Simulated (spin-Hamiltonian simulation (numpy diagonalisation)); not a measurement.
# Powder EPR of a boron centre at 9.8 GHz

This powder spectrum is simulated, not measured: a spin Hamiltonian for a spin-1/2 centre with a boron nucleus with chosen parameters was diagonalised for many field directions at 9.8 GHz.

| parameter | value |
| --- | --- |
| electron spin S | 1/2 |
| g along x, y, z | 2.0130, 2.0130, 2.0130 |
| A(¹¹B) along x, y, z (MHz) | 236, 236, 265 |
| isotopes | natural |
| microwave frequency (GHz) | 9.8 |
| line width, peak to peak (mT) | 3 |

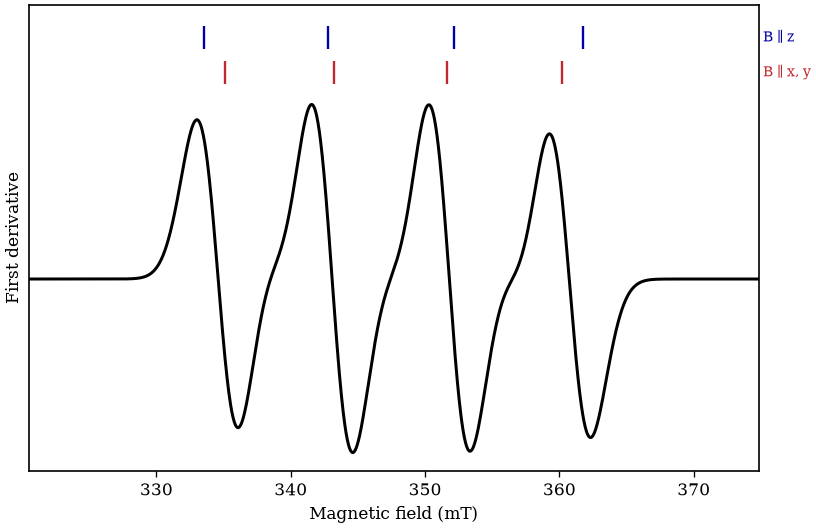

The marks above the curve show where single crystallites absorb with the field along the named axis, the nucleus included.

## Exercises

1. How do the four marks for a field along z give the size of the hyperfine constant?

## Answers

1. They run from 333.6 to 361.8 mT, 9.41 mT a step on average. With g = 2.013, |A| = g μ_B ΔB / h = 265 MHz.
